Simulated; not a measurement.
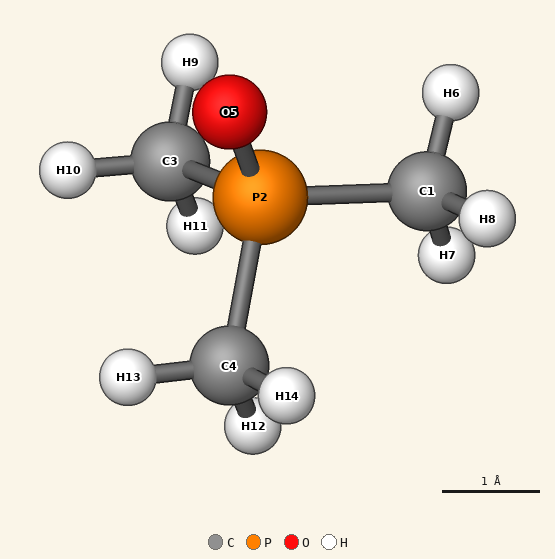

Fig. 1: The starting structure (ball-and-stick view, seen at a tilt; atoms are numbered from 1 in the order of the input).

Geometry relaxation of C$_{3}$H$_{9}$OP

- system: C$_{3}$H$_{9}$OP, SMILES CP(C)(C)=O
- method: HF/6-31G*, RHF

The geometry comes from this level: PBE0-D4/def2-TZVP. Figures and captions count atoms from 1; the log counts them from 0 in places.

What the program printed
```
The last accepted step is kept in runs//last_step.txt (removed where the run ends without a failure and the disk answers)
Functional definition: HF
  name "HF"
  exchange = exact_x
  correlation = 0
1117 factors; integrals over basis functions are off by at most 4.0e-4 eV
mean field evaluation 1: about -14538.6714 eV, gradient 4.6e1 eV
mean field evaluation 2: about -14538.7518 eV, gradient 4.6e1 eV
mean field evaluation 4: about -14543.4221 eV, gradient 5.1e0 eV
mean field evaluation 8: about -14543.4977 eV, gradient 1.3e-4 eV
mean field -14543.49765341 eV, -534.4636808260 hartree, gradient 1.4e-5 eV, S^2 0.000000; 0 other end points of the search recorded, 0 dependent functions left out
the calculation of the forces begins
reference -14543.49765341 eV, -534.4636808260 hartree; 25, 25 occupied and 72, 72 virtual orbitals, 1117 factors
relax step   1: F+E_penalty+E_count = -14543.49765341 eV  Δ(F+E_penalty+E_count) = +0.000e0 eV  max|allowed force component| = 4.370e-1 eV/Å  Δτ_max = 0.0000 Å  (32 SCF iters, accepted)
these checks for a lower state are left out or cut short: starts, cluster_reference, orbital_swaps, neighbouring_geometries, increment
1117 factors; integrals over basis functions are off by at most 4.0e-4 eV
mean field evaluation 16: about -14543.5139 eV, gradient 1.5e-3 eV
mean field -14543.51387191 eV, -534.4642768448 hartree, gradient 1.4e-5 eV, S^2 0.000000; 0 other end points of the search recorded, 0 dependent functions left out
the calculation of the forces begins
reference -14543.51387191 eV, -534.4642768448 hartree; 25, 25 occupied and 72, 72 virtual orbitals, 1117 factors
relax step   2: F+E_penalty+E_count = -14543.51387191 eV  Δ(F+E_penalty+E_count) = -1.622e-2 eV  max|allowed force component| = 2.778e-1 eV/Å  Δτ_max = 0.0178 Å  (31 SCF iters, accepted)
these checks for a lower state are left out or cut short: starts, cluster_reference, orbital_swaps, neighbouring_geometries, increment
1117 factors; integrals over basis functions are off by at most 3.9e-4 eV
mean field -14543.51454602 eV, -534.4643016179 hartree, gradient 1.3e-5 eV, S^2 0.000000; 0 other end points of the search recorded, 0 dependent functions left out
the calculation of the forces begins
reference -14543.51454602 eV, -534.4643016179 hartree; 25, 25 occupied and 72, 72 virtual orbitals, 1117 factors
relax step   3: F+E_penalty+E_count = -14543.51454602 eV  Δ(F+E_penalty+E_count) = -6.741e-4 eV  max|allowed force component| = 1.097e-1 eV/Å  Δτ_max = 0.0126 Å  (33 SCF iters, accepted)
these checks for a lower state are left out or cut short: starts, cluster_reference, orbital_swaps, neighbouring_geometries, increment
1117 factors; integrals over basis functions are off by at most 3.9e-4 eV
mean field -14543.51529744 eV, -534.4643292320 hartree, gradient 2.1e-5 eV, S^2 0.000000; 0 other end points of the search recorded, 0 dependent functions left out
the calculation of the forces begins
reference -14543.51529744 eV, -534.4643292320 hartree; 25, 25 occupied and 72, 72 virtual orbitals, 1117 factors
relax step   4: F+E_penalty+E_count = -14543.51529744 eV  Δ(F+E_penalty+E_count) = -7.514e-4 eV  max|allowed force component| = 8.838e-3 eV/Å  Δτ_max = 0.0061 Å  (24 SCF iters, accepted)
these checks for a lower state are left out or cut short: starts, cluster_reference, orbital_swaps, neighbouring_geometries, increment
1117 factors; integrals over basis functions are off by at most 3.9e-4 eV
mean field evaluation 32: about -14543.4053 eV, gradient 4.1e-1 eV
mean field -14543.51530106 eV, -534.4643293653 hartree, gradient 4.4e-5 eV, S^2 0.000000; 0 other end points of the search recorded, 0 dependent functions left out
the calculation of the forces begins
reference -14543.51530106 eV, -534.4643293653 hartree; 25, 25 occupied and 72, 72 virtual orbitals, 1117 factors
relax step   5: F+E_penalty+E_count = -14543.51530106 eV  Δ(F+E_penalty+E_count) = -3.627e-6 eV  max|allowed force component| = 2.328e-3 eV/Å  Δτ_max = 0.0002 Å  (19 SCF iters, accepted)
these checks for a lower state are left out or cut short: starts, cluster_reference, orbital_swaps, neighbouring_geometries, increment
1117 factors; integrals over basis functions are off by at most 3.9e-4 eV
mean field -14543.51530133 eV, -534.4643293750 hartree, gradient 2.3e-5 eV, S^2 0.000000; 0 other end points of the search recorded, 0 dependent functions left out
the calculation of the forces begins
reference -14543.51530133 eV, -534.4643293750 hartree; 25, 25 occupied and 72, 72 virtual orbitals, 1117 factors
relax step   6: F+E_penalty+E_count = -14543.51530133 eV  Δ(F+E_penalty+E_count) = -2.642e-7 eV  max|allowed force component| = 3.235e-4 eV/Å  Δτ_max = 0.0003 Å  (19 SCF iters, accepted)
```

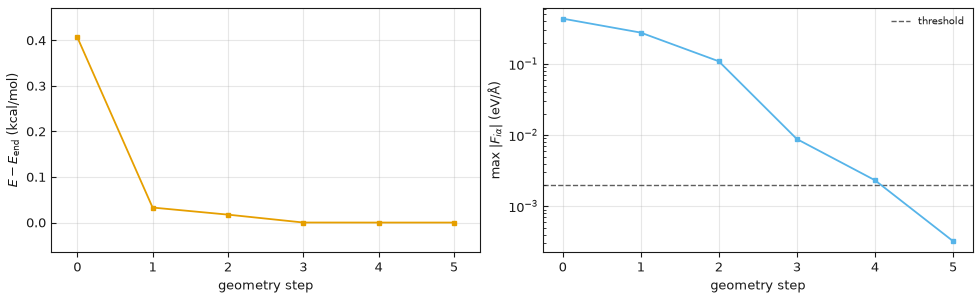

Fig. 2: Progress of the relaxation, step by step (the first geometry is step 0 here and step 1 in the log).

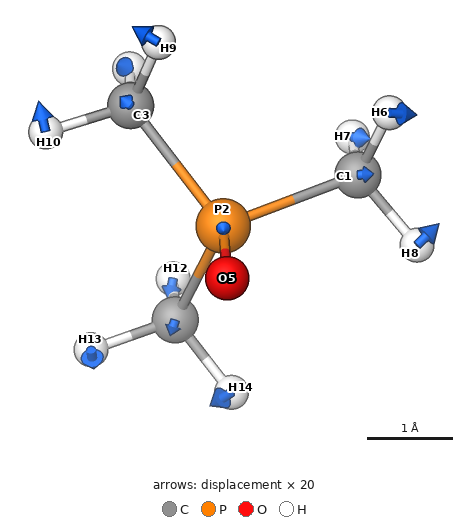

Fig. 3: The starting structure with the displacements as blue arrows, magnified 20 times (ball-and-stick view, seen at a tilt). The two geometries are laid on each other by the best rigid fit. After 5 geometry steps the energy has fallen by 0.41 kcal/mol. The largest force component goes from 0.44 to 0.00032 eV/Å. The largest moves after the best rigid fit, 0.019 Å, are those of H6, H8, H9, H10, H13 and H14. Largest moves by element: H 0.019 Å, C 0.011 Å, P 0.008 Å, O 0.002 Å. Among the contacts that change: C1–P2 1.808 → 1.819 Å, C1–H6 1.091 → 1.084 Å, C1–H7 1.092 → 1.085 Å, P2–O5 1.479 → 1.474 Å. (Atoms are counted from 1 in the order of the input.)

```
1117 factors; integrals over basis functions are off by at most 3.9e-4 eV
mean field -14543.51530133 eV, -534.4643293750 hartree, gradient 2.3e-5 eV, S^2 0.000000; 1 other end points of the search recorded, 0 dependent functions left out
the calculation of the forces begins
reference -14543.51530133 eV, -534.4643293750 hartree; 25, 25 occupied and 72, 72 virtual orbitals, 1117 factors
Total energy: -14543.51530133 eV, -534.4643293750 hartree
Atom 0 at    -1.568559     0.544109     0.163493 Å, force    -0.000061    -0.000011     0.000026 eV/Å
Atom 1 at     0.178046     0.478380    -0.339439 Å, force     0.000130     0.000324    -0.000257 eV/Å
Atom 2 at     1.102769     0.296798     1.216133 Å, force     0.000027    -0.000019     0.000059 eV/Å
Atom 3 at     0.359925    -1.125359    -1.177790 Å, force    -0.000002    -0.000058    -0.000011 eV/Å
Atom 4 at     0.606068     1.628408    -1.155456 Å, force    -0.000104    -0.000267     0.000202 eV/Å
Atom 5 at    -1.745061     1.446840     0.737858 Å, force     0.000013     0.000050    -0.000006 eV/Å
Atom 6 at    -1.854163    -0.314753     0.762042 Å, force    -0.000012    -0.000007     0.000045 eV/Å
Atom 7 at    -2.197188     0.581660    -0.719336 Å, force    -0.000003    -0.000020    -0.000036 eV/Å
Atom 8 at     0.984649     1.194371     1.813110 Å, force    -0.000031     0.000029     0.000017 eV/Å
Atom 9 at     2.158130     0.177940     0.996911 Å, force     0.000026     0.000025    -0.000032 eV/Å
Atom 10 at     0.765668    -0.557032     1.794762 Å, force     0.000022    -0.000046     0.000008 eV/Å
Atom 11 at     0.037525    -1.952008    -0.553143 Å, force    -0.000040    -0.000033     0.000001 eV/Å
Atom 12 at     1.399084    -1.274833    -1.449409 Å, force     0.000039     0.000001     0.000017 eV/Å
Atom 13 at    -0.226885    -1.124541    -2.089725 Å, force    -0.000005     0.000033    -0.000035 eV/Å
Dipole moment:    -0.281830    -0.757233     0.537305 e Å
```

Trajectory as extended XYZ (Å, eV, eV/Å), 6 frames, from step=1 to step=6
```
14
Properties=species:S:1:pos:R:3:forces:R:3 step=1 energy=-14543.49765
C    -1.5602    0.5379    0.1645   -0.3350   0.0814   0.0557
P     0.1757    0.4722   -0.3350    0.1627   0.4370  -0.3104
C     1.0950    0.2922    1.2108    0.2159   0.0305   0.2730
C     0.3568   -1.1214   -1.1686    0.0631  -0.2631  -0.2207
O     0.6054    1.6267   -1.1543   -0.1038  -0.2787   0.1978
H    -1.7261    1.4504    0.7398   -0.0498  -0.2380  -0.1281
H    -1.8469   -0.3270    0.7659    0.0173   0.2238  -0.1378
H    -2.1823    0.5787   -0.7314    0.0722  -0.0052   0.2652
H     0.9714    1.2018    1.8011    0.0841  -0.2509  -0.0748
H     2.1548    0.1751    0.9780   -0.2320   0.0238   0.1451
H     0.7547   -0.5666    1.7928    0.1170   0.2142  -0.0992
H     0.0330   -1.9527   -0.5391    0.0887   0.1616  -0.1884
H     1.4050   -1.2591   -1.4397   -0.2696  -0.0481   0.0253
H    -0.2362   -1.1083   -2.0848    0.1692  -0.0884   0.1974
14
Properties=species:S:1:pos:R:3:forces:R:3 step=2 energy=-14543.51387
C    -1.5671    0.5436    0.1633   -0.1529   0.0008   0.0469
P     0.1759    0.4726   -0.3353    0.1034   0.2778  -0.1971
C     1.1017    0.2965    1.2151    0.0783  -0.0206   0.1381
C     0.3597   -1.1244   -1.1767    0.0140  -0.1437  -0.0689
O     0.6048    1.6249   -1.1529   -0.0488  -0.1312   0.0931
H    -1.7435    1.4484    0.7372    0.0190  -0.0451  -0.0247
H    -1.8587   -0.3144    0.7624    0.0094   0.0316  -0.0216
H    -2.1958    0.5839   -0.7212    0.0385  -0.0080   0.0383
H     0.9851    1.1967    1.8111   -0.0043  -0.0431  -0.0337
H     2.1585    0.1790    0.9949   -0.0547   0.0009   0.0015
H     0.7678   -0.5566    1.7988    0.0130   0.0312  -0.0203
H     0.0389   -1.9558   -0.5554    0.0118   0.0294  -0.0235
H     1.4000   -1.2721   -1.4507   -0.0484   0.0131   0.0223
H    -0.2270   -1.1224   -2.0904    0.0218   0.0068   0.0497
14
Properties=species:S:1:pos:R:3:forces:R:3 step=3 energy=-14543.51455
C    -1.5685    0.5426    0.1643    0.0749   0.0601  -0.0590
P     0.1795    0.4824   -0.3423   -0.0323  -0.0868   0.0616
C     1.1019    0.2954    1.2167   -0.0044   0.0674  -0.0903
C     0.3593   -1.1263   -1.1764    0.0177   0.1097  -0.0191
O     0.6078    1.6330   -1.1587   -0.0218  -0.0586   0.0416
H    -1.7436    1.4456    0.7384   -0.0198  -0.0027   0.0095
H    -1.8508   -0.3172    0.7620   -0.0027  -0.0104   0.0071
H    -2.1958    0.5808   -0.7193   -0.0206  -0.0043   0.0071
H     0.9835    1.1938    1.8122    0.0072  -0.0053   0.0203
H     2.1568    0.1767    0.9960    0.0093  -0.0069   0.0188
H     0.7624   -0.5585    1.7927   -0.0045  -0.0103   0.0063
H     0.0367   -1.9503   -0.5495   -0.0041  -0.0093   0.0080
H     1.3986   -1.2741   -1.4481    0.0018  -0.0214  -0.0054
H    -0.2278   -1.1241   -2.0880   -0.0010  -0.0211  -0.0065
14
Properties=species:S:1:pos:R:3:forces:R:3 step=4 energy=-14543.51530
C    -1.5688    0.5441    0.1635    0.0044   0.0027  -0.0029
P     0.1779    0.4781   -0.3393    0.0033   0.0088  -0.0064
C     1.1028    0.2968    1.2163   -0.0008   0.0032  -0.0050
C     0.3600   -1.1256   -1.1778    0.0007   0.0059  -0.0004
O     0.6060    1.6282   -1.1553   -0.0021  -0.0055   0.0039
H    -1.7451    1.4468    0.7380    0.0005  -0.0011   0.0012
H    -1.8543   -0.3149    0.7617   -0.0031  -0.0019   0.0021
H    -2.1972    0.5822   -0.7194    0.0002  -0.0018   0.0002
H     0.9851    1.1946    1.8129   -0.0014  -0.0010   0.0006
H     2.1582    0.1778    0.9970   -0.0005  -0.0016  -0.0001
H     0.7655   -0.5568    1.7950    0.0005  -0.0023   0.0035
H     0.0379   -1.9521   -0.5530   -0.0006  -0.0041   0.0003
H     1.3991   -1.2746   -1.4499    0.0000  -0.0007   0.0017
H    -0.2270   -1.1247   -2.0897   -0.0012  -0.0005   0.0011
14
Properties=species:S:1:pos:R:3:forces:R:3 step=5 energy=-14543.51530
C    -1.5686    0.5441    0.1635    0.0000   0.0006  -0.0004
P     0.1780    0.4783   -0.3394    0.0008   0.0023  -0.0016
C     1.1028    0.2968    1.2162    0.0004   0.0006  -0.0003
C     0.3599   -1.1254   -1.1778    0.0002   0.0004  -0.0005
O     0.6060    1.6283   -1.1554   -0.0007  -0.0019   0.0013
H    -1.7450    1.4467    0.7380    0.0000   0.0000   0.0004
H    -1.8544   -0.3149    0.7618   -0.0001  -0.0003   0.0003
H    -2.1971    0.5820   -0.7194   -0.0002  -0.0004  -0.0001
H     0.9848    1.1945    1.8129   -0.0003   0.0000   0.0003
H     2.1581    0.1778    0.9969    0.0002  -0.0003   0.0000
H     0.7656   -0.5569    1.7950   -0.0001  -0.0003   0.0002
H     0.0378   -1.9521   -0.5531   -0.0002  -0.0003   0.0002
H     1.3991   -1.2746   -1.4497    0.0003  -0.0003   0.0003
H    -0.2270   -1.1246   -2.0896   -0.0004  -0.0001   0.0000
14
Properties=species:S:1:pos:R:3:forces:R:3 step=6 energy=-14543.51530
C    -1.5686    0.5441    0.1635   -0.0001   0.0000   0.0000
P     0.1780    0.4784   -0.3394    0.0001   0.0003  -0.0003
C     1.1028    0.2968    1.2161    0.0000   0.0000   0.0001
C     0.3599   -1.1254   -1.1778    0.0000  -0.0001   0.0000
O     0.6061    1.6284   -1.1555   -0.0001  -0.0003   0.0002
H    -1.7451    1.4468    0.7379    0.0000   0.0001   0.0000
H    -1.8542   -0.3148    0.7620    0.0000   0.0000   0.0000
H    -2.1972    0.5817   -0.7193    0.0000   0.0000   0.0000
H     0.9846    1.1944    1.8131    0.0000   0.0000   0.0000
H     2.1581    0.1779    0.9969    0.0000   0.0000   0.0000
H     0.7657   -0.5570    1.7948    0.0000   0.0000   0.0000
H     0.0375   -1.9520   -0.5531    0.0000   0.0000   0.0000
H     1.3991   -1.2748   -1.4494    0.0000   0.0000   0.0000
H    -0.2269   -1.1245   -2.0897    0.0000   0.0000   0.0000
```

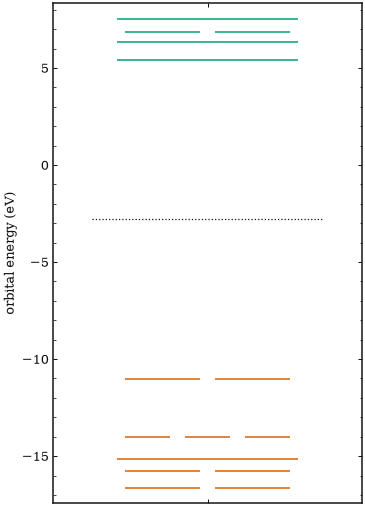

Fig. 4: Orbital energies near the frontier; the dotted line parts filled from empty levels, and levels within 0.02 eV of each other stand side by side. Highest filled −11.03 eV, lowest empty 5.42 eV, 16.45 eV apart.

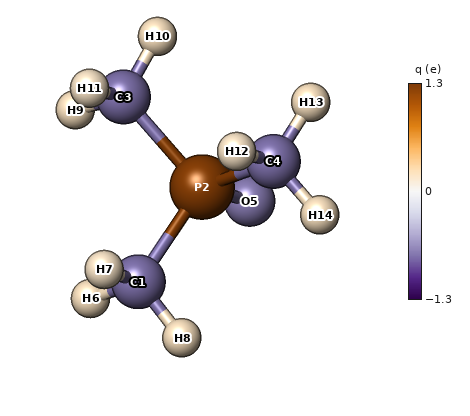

Fig. 5: Mulliken charges, as the colour of each atom (ball-and-stick view, seen at a tilt; atoms are numbered from 1 in the order of the input; Mulliken charges depend strongly on the basis). By element: C −0.77, P +1.25, O −0.73 and H +0.18 to +0.21 e.

This output came from the following input.

The input
```yaml
crystal:
  periodic: [false, false, false]
  atoms:
    - symbol: C
      position_ang: [-1.560160, 0.537920, 0.164450]
    - symbol: P
      position_ang: [0.175730, 0.472190, -0.335040]
    - symbol: C
      position_ang: [1.094970, 0.292190, 1.210830]
    - symbol: C
      position_ang: [0.356760, -1.121410, -1.168590]
    - symbol: O
      position_ang: [0.605440, 1.626720, -1.154260]
    - symbol: H
      position_ang: [-1.726110, 1.450430, 0.739760]
    - symbol: H
      position_ang: [-1.846910, -0.326980, 0.765910]
    - symbol: H
      position_ang: [-2.182300, 0.578660, -0.731360]
    - symbol: H
      position_ang: [0.971390, 1.201840, 1.801140]
    - symbol: H
      position_ang: [2.154810, 0.175080, 0.978000]
    - symbol: H
      position_ang: [0.754660, -0.566620, 1.792780]
    - symbol: H
      position_ang: [0.032960, -1.952660, -0.539130]
    - symbol: H
      position_ang: [1.404970, -1.259100, -1.439700]
    - symbol: H
      position_ang: [-0.236200, -1.108280, -2.084780]
basis:
  gaussian:
    orbitals: "6-31G*"
hamiltonian:
  xc: hf
relax:
  f_tol: 0.002
output:
  orbitals: {seedname: orbitals}
```

Command:
```bash
dft run input.yaml --threads 1 --pin off --max-ram 3480MiB --events-out events.jsonl --progress --plain --runs-dir runs
```

Key numbers

- outcome: converged
- total energy: −534.464329 hartree
- basis functions: 97
- largest force: 0.000 eV/Å
- SCF solution under orbital rotations: stable
- HOMO: −11.03 eV
- LUMO: 5.42 eV
- dipole moment: 4.66 D
- hardware: 1 thread of Arm Neoverse V1, 24 GiB of memory available, shared host
- wall time: 21 s
- peak memory: 0.19 GiB
